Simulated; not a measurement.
# Dielectric response of MgSe (001) films, part 2 of 5

Aim: the electronic and static ε of rocksalt MgSe (001) from films of several thicknesses in a field.

Plane-wave DFT, PBE, built-in PAW (the session's first sound run).

So far. Step 2 (Relaxation, 6 atoms, units 3): The gap is 1.87 eV, with the valence edge 5.40 eV and the conduction edge 3.53 eV under the upper vacuum level.

## Step 3: Atoms held, 6 atoms, units 3, field 0.1 V/Å

A sawtooth potential applies the field, turning back in the middle of the vacuum. With the dipole correction the typed value is the field outside the slab. The induced dipole is small, so the SCF threshold is tight.

input.yaml reads:

```yaml
crystal:
  lattice:
    - [3.86080303, 0.0, 0.0]
    - [0.0, 3.86080303, 0.0]
    - [0.0, 0.0, 23.46]
  atoms:
    - { symbol: Mg, position: [0.5, 0.5, 0.3875931152] }
    - { symbol: Se, position: [0.0, 0.0, 0.3786343101] }
    - { symbol: Mg, position: [0.0, 0.0, 0.5000000116] }
    - { symbol: Se, position: [0.5, 0.5, 0.4999999863] }
    - { symbol: Mg, position: [0.5, 0.5, 0.6124069159] }
    - { symbol: Se, position: [0.0, 0.0, 0.6213656609] }
kpoints:
  mp_grid: { grid: [8, 8, 1] }
hamiltonian:
  xc: pbe
scf:
  occupations: { method: fixed }
  convergence: { dr2_threshold: 1.0e-10 }
efield:
  axis: 3
  dipole_correction: true
  ramp_position: 0.9581
  ramp_width: 0.0838
  amplitude: 0.1
output:
  write_potential: true
  write_density: true
  volumetric_format: npy
```

Started as:

```
$ dft run input.yaml --threads 4 --pin off --max-ram 8192MiB --backend cpu --events-out ev --progress --plain --runs-dir out
```

Numbers of over 12 decimals in the logs are rounded to 6 here.

Output:

```text
[...]
Crystal: 6 atoms, lattice volume = 349.690 Å³
Basis set: ecut = 420 eV, 6895 PW (Γ)
Bands: 47, of which v1, the nominal top of the filled ones, is band 39 counted from 1 (38 counted from 0)
Symmetry: 8 space group operations
k-points: 15 of 64
[...]
SCF iter   1: F=—  HF=-22186.693718 eV  |F-HF|=—  |Δ(HF+E_count)|=         —  Δρ=2.25e-2  dr2=3.77e0  ethr=3.10e-3  p=0.069 e·Å  D=3.55e-2 V/Å  ΔV_dip=-0.83 eV  dr2_dipole=4.92e-4  V_vac-E_F(+/−)=7.87/6.62 eV  ⟨swp⟩=5.5  Hψ=2453  notcnv=0  defer=80
[...]
SCF iter  12: F=-22185.492429 eV  HF=-22185.492429 eV  |F-HF|=1.46e-11  |Δ(HF+E_count)|=  1.31e-10  Δρ=8.28e-8  dr2=1.50e-11  ethr=1.00e-12  p=0.063 e·Å  D=3.25e-2 V/Å  ΔV_dip=-0.76 eV  dr2_dipole=6.44e-15  V_vac-E_F(+/−)=6.03/4.71 eV  ⟨swp⟩=22.1  Hψ=3341  notcnv=0
SCF 1 converged in 12 iterations: F = -22185.492429 eV  dr2 = 1.50e-11
[...]
WARN: The output density's exchange-correlation potential varies sharply where the density is thin. Do not read a vacuum level from v_tot or v_xc, or from such a field of the output density. On a cell that repeats whose density bears no net charge and no dipole along the vacuum's axis use v_es (v_loc + v_h of the components); under efield.dipole_correction with no amplitude use v_es + v_field, which holds any externa [...]
SCF converged after 12 iterations
[...]
Free energy (F): -22185.492429 eV
[...]
Internal energy: -22185.492429 eV  (E = F + TS)
E sigma→0 (E₀):  -22185.492429 eV
Fermi energy:    -0.874614 eV
Dipole field:    D = 0.032493 V/Å  (p = 0.062793 e·Å, saw-weighted, corrected)
Work function:   not extracted (applied field tilts the vacuum); planar V_es + V_field profile in the machine report
[...]
--- Band table (eV; the first three rows and the last of 15) ---
  k-point 0: bands = [... 35 lower, -1.3742, -1.3742, -0.9335, -0.9335, 1.3630, 2.0701, 2.4083, 3.6593, ... 4 higher]
  k-point 1: bands = [... 35 lower, -1.5698, -1.3159, -1.0967, -0.9116, 2.0113, 2.5014, 2.6533, 4.0074, ... 4 higher]
  k-point 2: bands = [... 35 lower, -1.6487, -1.1957, -1.1666, -0.8746, 2.8032, 2.8862, 3.2887, 4.2724, ... 4 higher]
  k-point 14: bands = [... 35 lower, -2.9133, -2.9133, -2.0206, -1.4626, 0.9931, 1.9202, 2.4223, 3.9630, ... 4 higher]
```

Run time: 9.4 s. Hardware: 4 threads of Arm Neoverse V1, shared host; peak memory 0.78 GiB; 36 s of CPU time.

The column dr2 measures how far the density is from self-consistency, as an energy; F and HF (Harris–Foulkes) agree once it is small.

Numbers from this step:

```yaml
gap_on_the_k_mesh: 1.868 eV
dipole_along_the_normal: 0.06279 e·Å
```

The dipole is 0.0628 e·Å, and the gap on the mesh 1.868 eV.

## Step 4: Single point, 6 atoms, units 3, field -0.1 V/Å

Changes to input.yaml since step 3:

```diff
@@ -24,3 +24,3 @@
   ramp_width: 0.0838
-  amplitude: 0.1
+  amplitude: -0.1
 output:
```

Output:

```text
[...]
Crystal: 6 atoms, lattice volume = 349.690 Å³
Basis set: ecut = 420 eV, 6895 PW (Γ)
Bands: 47, of which v1, the nominal top of the filled ones, is band 39 counted from 1 (38 counted from 0)
Symmetry: 8 space group operations
k-points: 15 of 64
[...]
k-point 0: bands = [... 35 lower, -1.3742, -1.3742, -0.9335, -0.9335, 1.3630, 2.0701, 2.4083, 3.6593, ... 4 higher]
  k-point 1: bands = [... 35 lower, -1.5698, -1.3159, -1.0967, -0.9116, 2.0113, 2.5014, 2.6533, 4.0074, ... 4 higher]
  k-point 2: bands = [... 35 lower, -1.6487, -1.1957, -1.1666, -0.8746, 2.8032, 2.8862, 3.2887, 4.2724, ... 4 higher]
  k-point 14: bands = [... 35 lower, -2.9133, -2.9133, -2.0206, -1.4626, 0.9931, 1.9202, 2.4223, 3.9630, ... 4 higher]
[key lines of the parts left out:]
SCF converged after 12 iterations
Free energy (F): -22185.492429 eV
Fermi energy:    -0.874613 eV
Dipole field:    D = -0.032493 V/Å  (p = -0.062792 e·Å, saw-weighted, corrected)
```

It took 9.3 s on 4 threads; peak memory 0.78 GiB.

The dipole is -0.0628 e·Å, and the gap on the mesh 1.868 eV.

## Step 5: Response with the atoms held, 6 atoms, units 3

This step: plane-wave DFT, PBE, built-in PAW; response to a field along the normal, atoms held.

The two fields give this film's response with the atoms held: the electronic part.

Numbers from this step:

```yaml
equivalent_conductor_thickness_p_eps_0ae: 7.623 Å
distance_between_the_outer_atoms: 5.694 Å
thickness: 8.19 Å
```

Local field over the applied field, running mean. From the potentials at -0.1 and 0.1 V/Å; running mean over 2.73 Å, taken twice. Table of local field over applied field by z:

| z (Å) | local field over applied field |
| --- | --- |
| 4 | 0.996 |
| 5 | 0.971 |
| 6 | 0.870 |
| 7 | 0.660 |
| 8 | 0.396 |
| 9 | 0.210 |
| 10 | 0.142 |
| 11 | 0.142 |
| 12 | 0.145 |
| 13 | 0.139 |
| 14 | 0.165 |
| 15 | 0.295 |
| 16 | 0.538 |
| 17 | 0.786 |
| 18 | 0.938 |
| 19 | 0.989 |

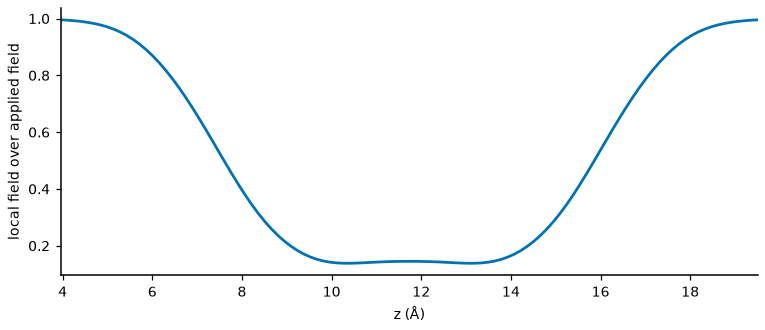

Local field over applied field against z.

The induced electron density oscillates, so the rows of the table below give means over windows of 1 Å about each position, cut where the curve ends. Its maxima inside the range that stand out by 2 % of the span (Å: e/Å³ per V/Å): 7.8: 0.00358, 11.0: 6.5e-4, 13.6: 9.4e-4. Its minima: 9.8: -9.4e-4, 12.5: -6.5e-4, 15.7: -0.00358.

Electrons, planar mean, per unit field. Induced electron density against z; means over each step:

| z (Å) | induced electron density (e/Å³ per V/Å) |
| --- | --- |
| 4 | 9.7e-6 |
| 5 | 5.7e-5 |
| 6 | 4.0e-4 |
| 7 | 0.00195 |
| 8 | 0.00268 |
| 9 | -8.5e-5 |
| 10 | -6.0e-4 |
| 11 | 5.5e-4 |
| 12 | -3.4e-4 |
| 13 | 1.2e-5 |
| 14 | 5.7e-4 |
| 15 | -0.00122 |
| 16 | -0.00294 |
| 17 | -8.9e-4 |
| 18 | -1.4e-4 |
| 19 | -1.8e-5 |

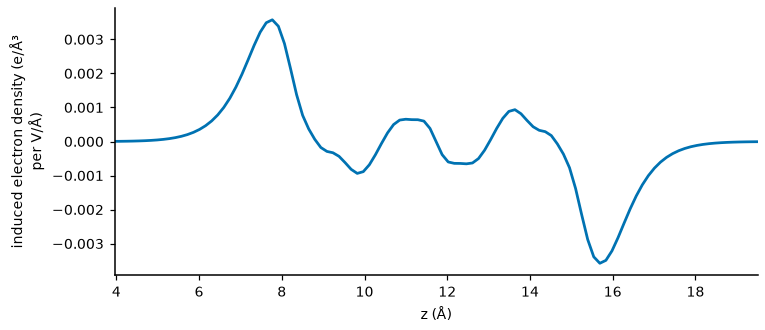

Induced electron density, plotted against z.

By hand: between -0.1 and 0.1 V/Å the dipole changes by 0.1256 e·Å, a slope of 0.6279 e·Å²/V. A perfect conductor of thickness t has p = ε₀AEt, so t = 180.95 × 0.6279 / 14.906 = 7.62 Å (e/ε₀ = 180.95 V·Å, A in Å²).

The induced dipole is that of a conductor 7.62 Å thick.

## Step 6: Relaxing in the field, 6 atoms, field 0.05 V/Å

This step: plane-wave DFT, PBE, built-in PAW.

Now the atoms may follow the field. A weak field makes forces of meV/Å to tens of meV/Å, so the force tolerance is set well below the usual one.

Changes to input.yaml since step 4:

```diff
@@ -22,5 +22,8 @@
   dipole_correction: true
-  ramp_position: 0.9581
-  ramp_width: 0.0838
-  amplitude: -0.1
+  ramp_position: 0.97
+  ramp_width: 0.06
+  amplitude: 0.05
+relax:
+  f_tol: 0.0006
+  max_steps: 70
 output:
```

Output:

```text
[...]
Crystal: 6 atoms, lattice volume = 349.690 Å³
Basis set: ecut = 420 eV, 6895 PW (Γ), exchange–correlation on 54×54×320 points (8 copies of the dense FFT grid, shifted against one another)
Bands: 47, of which v1, the nominal top of the filled ones, is band 39 counted from 1 (38 counted from 0)
Symmetry: 8 space group operations
k-points: 15 of 64
[...]
SCF iter   1: F=—  HF=-22186.691203 eV  |F-HF|=—  |Δ(HF+E_count)|=         —  Δρ=2.25e-2  dr2=3.77e0  ethr=3.10e-3  p=0.034 e·Å  D=1.78e-2 V/Å  ΔV_dip=-0.42 eV  dr2_dipole=1.23e-4  V_vac-E_F(+/−)=7.59/6.94 eV  ⟨swp⟩=5.5  Hψ=2454  notcnv=0  defer=80
[...]
SCF iter  12: F=-22185.490135 eV  HF=-22185.490135 eV  |F-HF|=1.53e-10  |Δ(HF+E_count)|=  2.22e-10  Δρ=8.31e-8  dr2=1.51e-11  ethr=1.00e-12  p=0.031 e·Å  D=1.62e-2 V/Å  ΔV_dip=-0.38 eV  dr2_dipole=1.27e-15  V_vac-E_F(+/−)=5.73/5.04 eV  ⟨swp⟩=7.1  Hψ=3291  notcnv=0
SCF 1 converged in 12 iterations: F = -22185.490135 eV  dr2 = 1.51e-11
[...]
relax step   1: F+E_penalty+E_count = -22185.49013510 eV  Δ(F+E_penalty+E_count) = +0.000e0 eV  max|allowed force component| = 1.822e-2 eV/Å  Δτ_max = 0.0000 Å  (12 SCF iters, accepted)
[...]
SCF iter   8: F=-22185.490179 eV  HF=-22185.490179 eV  |F-HF|=3.27e-11  |Δ(HF+E_count)|=   1.16e-9  Δρ=8.60e-8  dr2=2.79e-11  ethr=1.00e-12  p=0.038 e·Å  D=1.97e-2 V/Å  ΔV_dip=-0.46 eV  dr2_dipole=1.36e-13  V_vac-E_F(+/−)=5.69/5.08 eV  ⟨swp⟩=7.8  Hψ=3501  notcnv=0
SCF 2 converged in 8 iterations: F = -22185.490179 eV  dr2 = 2.79e-11
relax step   2: F+E_penalty+E_count = -22185.49017910 eV  Δ(F+E_penalty+E_count) = -4.400e-5 eV  max|allowed force component| = 1.341e-2 eV/Å  Δτ_max = 0.0058 Å  (8 SCF iters, accepted)
SCF iter   1: F=—  HF=-22185.490371 eV  |F-HF|=—  |Δ(HF+E_count)|=         —  Δρ=5.23e-5  dr2=8.81e-5  ethr=1.58e-6  p=0.038 e·Å  D=1.97e-2 V/Å  ΔV_dip=-0.46 eV  dr2_dipole=4.62e-5  V_vac-E_F(+/−)=5.69/5.08 eV  ⟨swp⟩=3.4  Hψ=1154  notcnv=0  defer=90
[...]
SCF iter   8: F=-22185.490234 eV  HF=-22185.490234 eV  |F-HF|=6.91e-11  |Δ(HF+E_count)|=  3.31e-10  Δρ=4.53e-8  dr2=8.90e-12  ethr=1.00e-12  p=0.035 e·Å  D=1.83e-2 V/Å  ΔV_dip=-0.43 eV  dr2_dipole=1.00e-12  V_vac-E_F(+/−)=5.71/5.07 eV  ⟨swp⟩=7.0  Hψ=3261  notcnv=0
SCF 3 converged in 8 iterations: F = -22185.490234 eV  dr2 = 8.90e-12
relax step   3: F+E_penalty+E_count = -22185.49023399 eV  Δ(F+E_penalty+E_count) = -5.488e-5 eV  max|allowed force component| = 6.840e-4 eV/Å  Δτ_max = 0.0028 Å  (8 SCF iters, accepted)
SCF iter   1: F=—  HF=-22185.490234 eV  |F-HF|=—  |Δ(HF+E_count)|=         —  Δρ=1.37e-6  dr2=3.81e-8  ethr=4.44e-10  p=0.035 e·Å  D=1.83e-2 V/Å  ΔV_dip=-0.43 eV  dr2_dipole=2.92e-9  V_vac-E_F(+/−)=5.71/5.07 eV  ⟨swp⟩=3.2  Hψ=2047  notcnv=0  defer=39
[...]
SCF iter   4: F=-22185.490234 eV  HF=-22185.490234 eV  |F-HF|=6.55e-11  |Δ(HF+E_count)|=  8.73e-11  Δρ=1.52e-7  dr2=7.08e-11  ethr=1.00e-12  p=0.035 e·Å  D=1.83e-2 V/Å  ΔV_dip=-0.43 eV  dr2_dipole=2.56e-12  V_vac-E_F(+/−)=5.71/5.07 eV  ⟨swp⟩=7.5  Hψ=3390  notcnv=0
SCF 4 converged in 4 iterations: F = -22185.490234 eV  dr2 = 7.08e-11
relax step   4: F+E_penalty+E_count = -22185.49023402 eV  Δ(F+E_penalty+E_count) = -3.046e-8 eV  max|allowed force component| = 7.379e-5 eV/Å  Δτ_max = 0.0001 Å  (4 SCF iters, accepted)
NSCF: frozen V_eff on 15 k-points
the band table was solved once a step of the walk had ended and its energy, with any forces and stress, was formed, with the checks that follow a solve (3858 applications of the Hamiltonian). They found nothing against the state; the energy, forces and stress were not computed again (output.eigenvalues in the input reference)
SCF converged after 4 iterations
[...]
Free energy (F): -22185.490234 eV
[...]
Internal energy: -22185.490234 eV  (E = F + TS)
E sigma→0 (E₀):  -22185.490234 eV
Fermi energy:    -0.878304 eV
Dipole field:    D = 0.018290 V/Å  (p = 0.035346 e·Å, saw-weighted, corrected)
Work function:   not extracted (applied field tilts the vacuum); planar V_es + V_field profile in the machine report
[...]
--- Forces (eV/Å), atoms counted from 1 ---
  atom   1  Mg     0.00000000     0.00000000     0.00001103
  atom   2  Se     0.00000000     0.00000000     0.00000529
  atom   3  Mg     0.00000000     0.00000000     0.00001149
  atom   4  Se     0.00000000     0.00000000    -0.00007368
  atom   5  Mg    -0.00000000     0.00000000     0.00004539
  atom   6  Se     0.00000000     0.00000000     0.00000114
  max |Σ_I F_I| component: 6.56e-7 eV/Å
--- Band table (eV; the first three rows and the last of 15) ---
  k-point 0: bands = [... 35 lower, -1.3718, -1.3718, -0.9356, -0.9356, 1.3655, 2.0721, 2.4069, 3.6603, ... 4 higher]
  k-point 1: bands = [... 35 lower, -1.5711, -1.3133, -1.0972, -0.9140, 2.0155, 2.5079, 2.6470, 4.1334, ... 4 higher]
  k-point 2: bands = [... 35 lower, -1.6473, -1.1971, -1.1627, -0.8783, 2.8333, 2.8639, 3.2870, 4.3194, ... 4 higher]
  k-point 14: bands = [... 35 lower, -2.9144, -2.9144, -2.0174, -1.4648, 0.9955, 1.9187, 2.4225, 3.9639, ... 4 higher]
--- Relaxed structure (4 steps of the walk, 4 accepted, 0 SCFs on fresh bases) ---
  F+E_penalty+E_count = -22185.49023402 eV   max|allowed force component| = 7.379e-5 eV/Å
  atoms:
    - { symbol: Mg, position: [0.5, 0.5, 0.387680] }
    - { symbol: Se, position: [0, 0.0, 0.378505] }
    - { symbol: Mg, position: [0, 0.0, 0.500084] }
    - { symbol: Se, position: [0.5, 0.5, 0.499991] }
    - { symbol: Mg, position: [0.5, 0.5, 0.612495] }
    - { symbol: Se, position: [0, 0.0, 0.621245] }
```

Elapsed: 22 s, on 4 threads; peak memory 0.73 GiB.

No atom moved by 0.005 Å in the relaxation.

Numbers from this step:

```
gap on the k-mesh       : 1.874 eV
dipole along the normal : 0.03535 e·Å
```

The relaxation took 4 steps and lowered the energy by 9.9e-5 eV; the largest force on the free atoms ends at 7.4e-5 eV/Å.

The dipole is 0.0353 e·Å, and the gap on the mesh 1.874 eV.

## Step 7: Field on, atoms free, 6 atoms, field -0.05 V/Å

The opposite sign, again from the field-free geometry; the difference of the two cancels what relaxes without a field.

Changes to input.yaml since step 6:

```diff
@@ -24,3 +24,3 @@
   ramp_width: 0.06
-  amplitude: 0.05
+  amplitude: -0.05
 relax:
```

Output:

```text
[...]
Crystal: 6 atoms, lattice volume = 349.690 Å³
Basis set: ecut = 420 eV, 6895 PW (Γ), exchange–correlation on 54×54×320 points (8 copies of the dense FFT grid, shifted against one another)
Bands: 47, of which v1, the nominal top of the filled ones, is band 39 counted from 1 (38 counted from 0)
Symmetry: 8 space group operations
k-points: 15 of 64
[...]
--- Relaxed structure (4 steps of the walk, 4 accepted, 0 SCFs on fresh bases) ---
  F+E_penalty+E_count = -22185.49023402 eV   max|allowed force component| = 7.381e-5 eV/Å
  atoms:
    - { symbol: Mg, position: [0.5, 0.5, 0.387505] }
    - { symbol: Se, position: [0, 0.0, 0.378755] }
    - { symbol: Mg, position: [0, 0.0, 0.499916] }
    - { symbol: Se, position: [0.5, 0.5, 0.500009] }
    - { symbol: Mg, position: [0.5, 0.5, 0.612320] }
    - { symbol: Se, position: [0, 0.0, 0.621495] }
[key lines of the parts left out:]
SCF converged after 4 iterations
Free energy (F): -22185.490234 eV
Fermi energy:    -0.878304 eV
Dipole field:    D = -0.018290 V/Å  (p = -0.035346 e·Å, saw-weighted, corrected)
```

Elapsed: 21 s, on 4 threads; peak memory 0.73 GiB; 83 s of CPU time.

Hardly anything moved in the relaxation; the energy changed by under 0.2 meV an atom.

The relaxation took 4 steps and lowered the energy by 9.9e-5 eV; the largest force on the free atoms ends at 7.4e-5 eV/Å.

The dipole is -0.0353 e·Å, and the gap on the mesh 1.874 eV.

## Step 8: Response with the atoms relaxed, 6 atoms, units 3

This step: plane-wave DFT, PBE, built-in PAW; response to a field along the normal, atoms relaxed.

The two relaxed runs give the static response.

This step gave:

- equivalent conductor thickness p/(ε₀AE): 8.582 Å
- distance between the outer atoms: 5.695 Å

Local field over the applied field, running mean. From the potentials at -0.05 and 0.05 V/Å; running mean over 2.73 Å, taken twice. Local field over applied field against z:

| z (Å) | local field over applied field |
| --- | --- |
| 4 | 0.995 |
| 6 | 0.845 |
| 8 | 0.349 |
| 10 | 0.0317 |
| 12 | -0.0300 |
| 14 | 0.0818 |
| 16 | 0.485 |
| 18 | 0.911 |

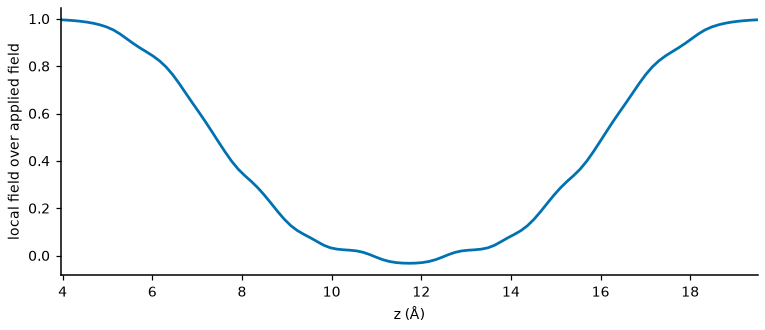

Local field over applied field, plotted against z.

The induced dipole is that of a conductor 8.58 Å thick.

## Step 9: Relaxation, 10 atoms, units 5

This step: plane-wave DFT, PBE, built-in PAW.

System of this step: MgSe (001), 5 units. The cell holds 10 atoms: 5 Mg and 5 Se. Cell: a = 3.861 Å, b = 3.861 Å, c = 28.920 Å, α = 90.0°, β = 90.0°, γ = 90.0°. It derives from MgSe (rocksalt MgSe). Vacuum lies along c.

The next thickness, treated alike, so that differences show the interior and the faces cancel.

input.yaml reads:

```yaml
crystal:
  lattice:
    - [3.86080303, 0.0, 0.0]
    - [0.0, 3.86080303, 0.0]
    - [0.0, 0.0, 28.92]
  atoms:
    - { symbol: Mg, position: [0.5, 0.5, 0.3112033195] }
    - { symbol: Se, position: [0.0, 0.0, 0.3112033195] }
    - { symbol: Mg, position: [0.0, 0.0, 0.4056016598] }
    - { symbol: Se, position: [0.5, 0.5, 0.4056016598] }
    - { symbol: Mg, position: [0.5, 0.5, 0.5] }
    - { symbol: Se, position: [0.0, 0.0, 0.5] }
    - { symbol: Mg, position: [0.0, 0.0, 0.5943983402] }
    - { symbol: Se, position: [0.5, 0.5, 0.5943983402] }
    - { symbol: Mg, position: [0.5, 0.5, 0.6887966805] }
    - { symbol: Se, position: [0.0, 0.0, 0.6887966805] }
kpoints:
  mp_grid: { grid: [8, 8, 1] }
hamiltonian:
  xc: pbe
scf:
  occupations: { method: fixed }
  convergence: { dr2_threshold: 1.0e-09 }
efield:
  axis: 3
  dipole_correction: true
  ramp_position: 0.97
  ramp_width: 0.06
relax:
  f_tol: 0.003
  max_steps: 100
output:
  eigenvalues: true
  write_potential: true
  write_density: true
  volumetric_format: npy
  elf: true
```

Output:

```text
[...]
Crystal: 10 atoms, lattice volume = 431.076 Å³
Basis set: ecut = 420 eV, 8497 PW (Γ), exchange–correlation on 54×54×400 points (8 copies of the dense FFT grid, shifted against one another)
Bands: 78, of which v1, the nominal top of the filled ones, is band 65 counted from 1 (64 counted from 0)
Symmetry: 8 space group operations
k-points: 15 of 64
[...]
- { symbol: Se, position: [0, 0.0, 0.305045] }
    - { symbol: Mg, position: [0, 0.0, 0.401347] }
    - { symbol: Se, position: [0.5, 0.5, 0.405341] }
    - { symbol: Mg, position: [0.5, 0.5, 0.500000] }
    - { symbol: Se, position: [0, 0.0, 0.500000] }
    - { symbol: Mg, position: [0, 0.0, 0.598653] }
    - { symbol: Se, position: [0.5, 0.5, 0.594659] }
    - { symbol: Mg, position: [0.5, 0.5, 0.685834] }
    - { symbol: Se, position: [0, 0.0, 0.694955] }
[key lines of the parts left out:]
SCF converged after 8 iterations
Free energy (F): -36976.248432 eV
Fermi energy:    0.770707 eV
Dipole field:    D = -0.000001 V/Å  (p = -0.000003 e·Å, saw-weighted, corrected)
Work function:   Φ+ = 5.3457 eV   Φ− = 5.3457 eV
```

Elapsed: 87 s, on 4 threads; peak memory 1.2 GiB; 5.7 min of CPU time.

Relaxation path:

| step | energy less that of the first step (eV) | largest force component (eV/Å) |
| --- | --- | --- |
| 1 | 0.0000 | 0.5777 |
| 2 | -0.1361 | 0.2303 |
| 3 | -0.1567 | 0.0297 |
| 4 | -0.1575 | 0.0016 |

The run keeps the 8 symmetry operations that it works with, so distortions that break them were not tested.

The atoms that moved most (Å):

| atom | dx | dy | dz | length |
| --- | --- | --- | --- | --- |
| Se2 | 0.000 | 0.000 | -0.178 | 0.178 |
| Se10 | 0.000 | 0.000 | 0.178 | 0.178 |
| Mg7 | 0.000 | 0.000 | 0.123 | 0.123 |
| Mg3 | 0.000 | 0.000 | -0.123 | 0.123 |
| Mg1 | 0.000 | 0.000 | 0.086 | 0.086 |
| Mg9 | 0.000 | 0.000 | -0.086 | 0.086 |
| Se4 | 0.000 | 0.000 | -0.008 | 0.008 |
| Se8 | 0.000 | 0.000 | 0.008 | 0.008 |

The relaxation took 4 steps and lowered the energy by 0.16 eV; the largest force on the free atoms ends at 0.0016 eV/Å.

The gap is 1.84 eV, with the valence edge 5.35 eV and the conduction edge 3.51 eV under the upper vacuum level.

(Continued in part 3 of 5.)

[Logs are printed without paths, hosts, clocks, repeated set-up lines and the standing remarks that a program may print on its own settings, such as how far it seeks lower states.]

[Hosts, paths, dates, database ids (printed as entryN), source tags and the programs' standing remarks are cut or masked in the printed files.]

[Maps of the electrostatic potential energy from the program leave out the sawtooth potential of an applied field or a dipole correction, so their vacuum need not be flat; planar profiles and work functions include it.]
